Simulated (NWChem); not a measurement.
# Run report: TiO₂, single-point calculation

System: TiO₂, multiplicity 3, SMILES [O]=[Ti]=[O].
Method: revPBE/aug-cc-pVDZ, UKS (NWChem 7.3.0).

The run did not end well. The geometry is that of the parent species in another charge or spin state. The geometry comes from this level: PBE0-D4/def2-TZVP.

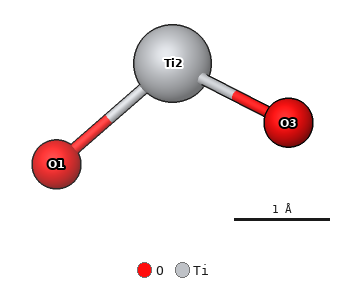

Fig. 1: The structure (ball-and-stick view, seen at a tilt; atoms are numbered from 1 in the order of the input). Sticks mark near contacts. Bond lengths as drawn: O–Ti 1.63 Å.

Input:
```python
from ase.io import read
from ase.calculators.nwchem import NWChem

mol = read('geom.xyz')

calc = NWChem(
    label='geom',
    theory='dft',
    memory='2200 mb',
    basis='aug-cc-pVDZ',
    basispar='spherical bse',
    dft={'xc': 'revpbe cpbe96', 'mult': '3', 'grid': 'fine', 'convergence': 'energy 1e-08', 'iterations': '100', 'mulliken': None, 'print': 'low'},
    task='energy',
)
mol.calc = calc

print("Total energy (eV):", round(mol.get_potential_energy(), 6))
```

File geom.xyz:
```
3

O      0.921000     0.928800     0.444600
Ti     0.135000    -0.492000     0.331600
O     -1.056100    -0.436800    -0.776200
```

File geom.nwi:
```
title "geom"

permanent_dir geom

scratch_dir geom

start geom

geometry units angstrom nocenter noautosym noautoz
  O  9.2100000000000004e-01 9.2879999999999996e-01 4.4460000000000000e-01
  Ti 1.3500000000000001e-01 -4.9199999999999999e-01 3.3160000000000001e-01
  O  -1.0561000000000000e+00 -4.3680000000000002e-01 -7.7620000000000000e-01
end

memory 2200 mb

basis spherical bse noprint
   * library aug-cc-pVDZ
end

dft
  xc revpbe cpbe96
  mult 3
  grid fine
  convergence energy 1e-08
  iterations 100
  mulliken
  print low
end

task dft energy
```

Run on 1 thread of Intel Xeon @ 2.90GHz (Ice Lake), 16 GiB of memory available, shared host.

Launch command:
```bash
export ASE_NWCHEM_COMMAND="nwchem PREFIX.nwi > PREFIX.nwo"
python run.py
```

Outcome:

```csv
quantity,value
outcome,stopped at the time limit
wall time,5.8 min
peak memory,0.078 GiB
```

What went wrong:

The run was cut off by its time limit, so the output is incomplete.
